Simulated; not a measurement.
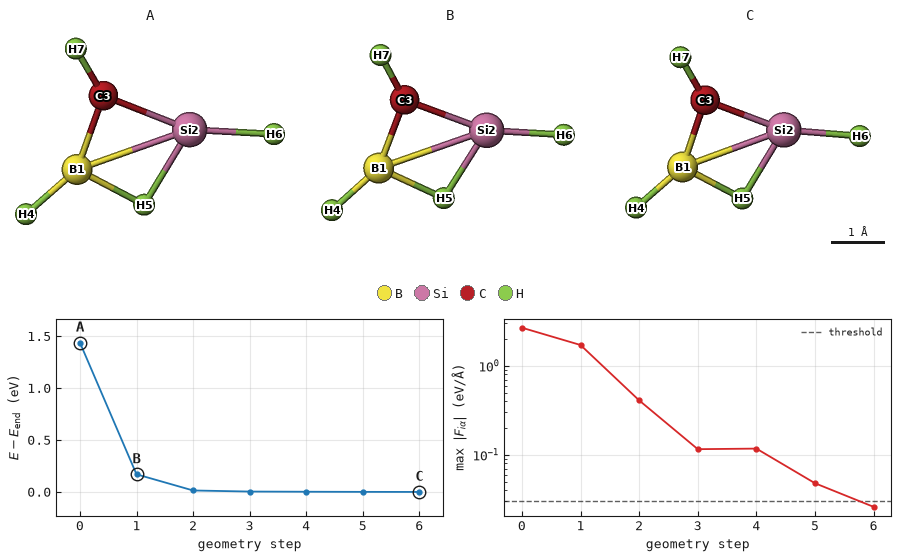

Frames of a relaxation of CH$_{4}$BSi (charge +1), marked on the history of the run. Style: ball-and-stick. Shown at a tilt.

Method: RKS PBE-D4/def2-SVP.

The input:
```yaml
crystal:
  periodic: [false, false, false]
  atoms:
    - {symbol: B, position_ang: [-0.263277, -0.020911, -1.055708]}
    - {symbol: Si, position_ang: [-0.080040, 0.207016, 1.195704]}
    - {symbol: C, position_ang: [1.027773, -0.520750, -0.160507]}
    - {symbol: H, position_ang: [-0.861720, 0.104205, -2.228203]}
    - {symbol: H, position_ang: [-1.296255, 0.621217, -0.050366]}
    - {symbol: H, position_ang: [-0.608694, 0.673162, 2.687711]}
    - {symbol: H, position_ang: [2.082213, -1.063939, -0.388632]}
basis:
  gaussian: {orbitals: def2-SVP}
total_charge: 1
hamiltonian: {xc: pbe, dispersion: d4}
relax: {f_tol: 0.03, max_steps: 250}
```

Launched with:
```bash
dft run in.yaml --threads 2 --pin off --events-out ev --progress --plain --max-ram 4352MiB
```

What happens along the run?

Answer. The largest move after the best rigid fit is that of H6, 0.27 Å. By element the largest moves are H 0.27 Å, B 0.12 Å, Si 0.11 Å, C 0.11 Å. Among the contacts that change: B1–Si2 2.270 → 2.050 Å, Si2–C3 1.896 → 1.719 Å, B1–H5 1.578 → 1.406 Å, B1–C3 1.649 → 1.487 Å. Among the angles between lasting bonds that change: C3–Si2–H6 160.4° → 163.0°, B1–Si2–H6 154.0° → 151.6°. Over 6 geometry steps the energy falls by 1.438 eV. The largest force component goes from 2.7 to 0.026 eV/Å. From step 0 to 1: H6 moves most (0.20 Å), energy −1.269 eV. From step 1 to 6: H4 moves most (0.09 Å), energy −0.170 eV.

```
step  E − E(0), eV  largest force component, eV/Å
   0        0.0000                         2.6755
   1       -1.2685                         1.7107
   2       -1.4241                         0.4086
   3       -1.4346                         0.1157
   4       -1.4364                         0.1174
   5       -1.4376                         0.0479
   6       -1.4383                         0.0260
```

Run time: the run behind this (7 atoms in its input) took 5.5 s of wall time on 2 threads of Arm Neoverse V2. The host was shared, so the time is rough. The program was a development build.
